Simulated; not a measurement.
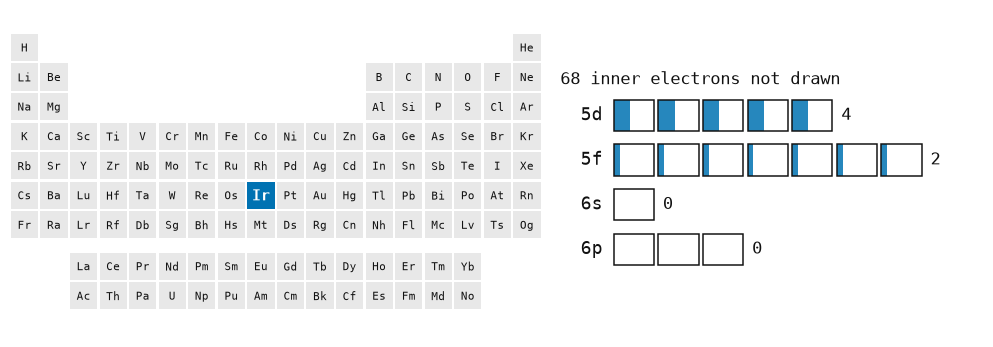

Left, the place of iridium in the periodic table; right, the outer shells as the input fills them: a box for each of the 2l + 1 orbitals, shaded by the share of the shell that is filled, with the electron count at the right.

# Atomic calculation for Ir³⁺

System: the iridium ion Ir³⁺ in the configuration [Xe] 4f14 5d4 5f2 (high spin).
Method: scalar-relativistic Kohn-Sham, BLYP, spin-polarised, spherical densities, finite nucleus (the in-house radial solver).

**Input file**
```
Z 77
configuration [Xe] 4f14 5d4 5f2 6s0 6p0
relativity scalar-relativistic
functional b88,lyp
spin polarised
nucleus finite rms 5.4032 fm
c 137.035999084
```

Energies in input and log are in hartree, lengths in bohr (the nuclear radius in fm).

Launched within a batch (the task file carries these settings):
```bash
python <driver script> task.json out
```

**The program's output**
```
1s      1   1.0000       -2798.59648279
2s      1   1.0000        -491.00129544
2p      1   3.0000        -426.92204400
3s      1   1.0000        -116.10706588
3p      1   3.0000         -97.36171082
3d      1   5.0000         -76.69206953
4s      1   1.0000         -26.06766990
4p      1   3.0000         -19.91661637
4d      1   5.0000         -12.35406407
4f      1   7.0000          -3.94665005
5s      1   1.0000          -5.25545289
5p      1   3.0000          -3.63992396
5d      1   4.0000          -1.76452245
5f      1   2.0000          -0.52085217
6s      1   0.0000          -1.41174630
6p      1   0.0000          -1.03356084
1s      2   1.0000       -2798.59667157
2s      2   1.0000        -490.98963761
2p      2   3.0000        -426.91260143
3s      2   1.0000        -116.10200750
3p      2   3.0000         -97.35612758
3d      2   5.0000         -76.68313379
4s      2   1.0000         -26.05512650
4p      2   3.0000         -19.90488278
4d      2   5.0000         -12.34057353
4f      2   7.0000          -3.92581995
5s      2   1.0000          -5.16811637
5p      2   3.0000          -3.53237647
5d      2   0.0000          -1.64465595
5f      2   0.0000          -0.44859855
6s      2   0.0000          -1.33082635
6p      2   0.0000          -0.96340695
Etot -17820.917151842805
Ekin 19804.97259010592
Encl -44092.75774875692
Eh 6812.375788612402
Exc -345.5077818042029
err 1.2334876887985847e-08
it 15
```

**Orbitals**

| orbital | occupation | energy (eV) | ⟨r⟩ (bohr) | outer maximum (bohr) |
| --- | --- | --- | --- | --- |
| 1s down | 1 | −76153.7 | 0.01744 | 0.0108 |
| 1s up | 1 | −76153.7 | 0.01744 | 0.0108 |
| 2s up | 1 | −13360.8 | 0.07362 | 0.0623 |
| 2s down | 1 | −13360.5 | 0.07362 | 0.0623 |
| 2p up | 3 | −11617.1 | 0.06623 | 0.0514 |
| 2p down | 3 | −11616.9 | 0.06623 | 0.0514 |
| 3s up | 1 | −3159.4 | 0.1905 | 0.176 |
| 3s down | 1 | −3159.3 | 0.1905 | 0.176 |
| 3p up | 3 | −2649.3 | 0.1913 | 0.174 |
| 3p down | 3 | −2649.2 | 0.1913 | 0.174 |
| 3d up | 5 | −2086.9 | 0.1733 | 0.142 |
| 3d down | 5 | −2086.7 | 0.1733 | 0.142 |
| 4s up | 1 | −709.337 | 0.4233 | 0.397 |
| 4s down | 1 | −708.996 | 0.4234 | 0.397 |
| 4p up | 3 | −541.959 | 0.4505 | 0.417 |
| 4p down | 3 | −541.639 | 0.4505 | 0.417 |
| 4d up | 5 | −336.171 | 0.4784 | 0.426 |
| 4d down | 5 | −335.804 | 0.4782 | 0.426 |
| 5s up | 1 | −143.008 | 0.9707 | 0.889 |
| 5s down | 1 | −140.632 | 0.9651 | 0.885 |
| 4f up | 7 | −107.394 | 0.5345 | 0.395 |
| 4f down | 7 | −106.827 | 0.5318 | 0.395 |
| 5p up | 3 | −99.047 | 1.110 | 0.998 |
| 5p down | 3 | −96.121 | 1.105 | 0.992 |
| 5d up | 4 | −48.015 | 1.456 | 1.24 |
| 5d down | 0 | −44.753 | 1.466 | 1.23 |
| 6s up | 0 | −38.416 | 2.244 | 2.06 |
| 6s down | 0 | −36.214 | 2.267 | 2.09 |
| 6p up | 0 | −28.125 | 2.684 | 2.46 |
| 5f up | 2 | −14.173 | 3.210 | 2.71 |

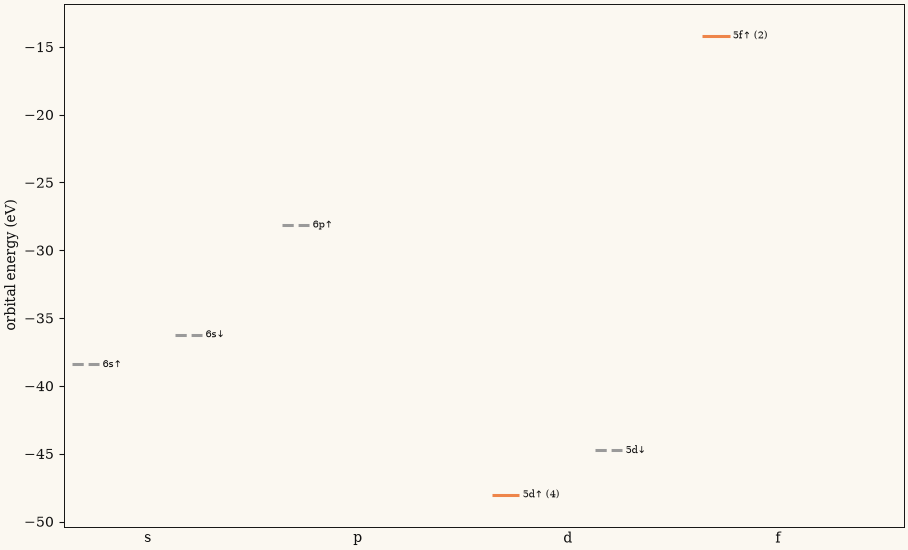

The outer levels are drawn by angular momentum (occupations in brackets, up spins at the left of each column and down spins at the right, empty levels dashed). The highest occupied level is 5f up at −14.2 eV. From the top down the occupied levels run 5f up (−14.2 eV), 5d up (−48.0 eV). The lowest empty level drawn is 5d down at −44.8 eV. The largest exchange splitting (down less up) among the shells drawn in both spins is that of 5d, 3.26 eV. The order isn't aufbau: the empty 5d down, 6s up and 6s down levels lie under the highest occupied one.

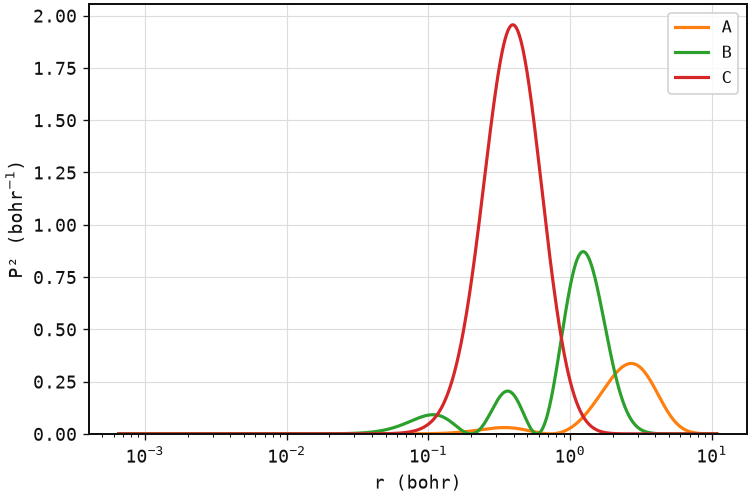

The radial probability densities P² of 4f up, 5d up and 5f up. A is 5f up; B is 5d up; C is 4f up. 4f up: outer maximum at 0.395 bohr, ⟨r⟩ = 0.534 bohr, 0 nodes, eigenvalue −107.4 eV; 5d up: outer maximum at 1.24 bohr, ⟨r⟩ = 1.46 bohr, 2 nodes, eigenvalue −48.0 eV; 5f up: outer maximum at 2.71 bohr, ⟨r⟩ = 3.21 bohr, 1 node, eigenvalue −14.2 eV.

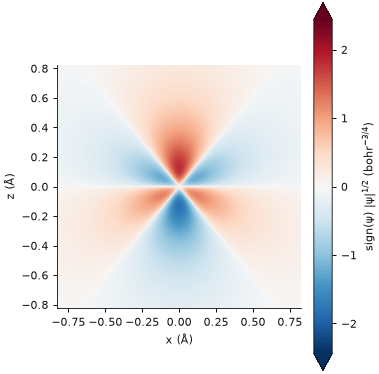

One occupied orbital of up spin is shown. In the xz plane through the nucleus, the colour gives the signed square root of ψ. (1 bohr = 0.529 Å.) The radial function comes from the spherical calculation and is multiplied by a real spherical harmonic; the overall sign is chosen so that the largest lobe of P(r) is positive; at the scalar-relativistic level it is the large component. It is 4f(z³) of up spin. It has the nodal plane xy and two cones about z and no radial node. The maximum of P² lies at 0.395 bohr, ⟨r⟩ = 0.534 bohr, 90 % of the charge lies within 0.867 bohr, and the eigenvalue is −107.4 eV, with 7 electrons in the shell for this spin.

**Summary**

- outcome: converged
- total energy: −17820.9172 hartree
- kinetic energy: 19804.9726 hartree
- electron–nucleus energy: −44092.7577 hartree
- Hartree energy: 6812.3758 hartree
- exchange–correlation energy: −345.507782 hartree
- radius at density 0.001 e/bohr³: 4.63 bohr
- SCF iterations: 15
- hardware: 1 thread of Intel Xeon, 108 GiB of memory available, shared host

The run behind this took 0.32 s (wall time) on one thread of Intel Xeon Platinum 8488C. The machine was shared with other jobs.
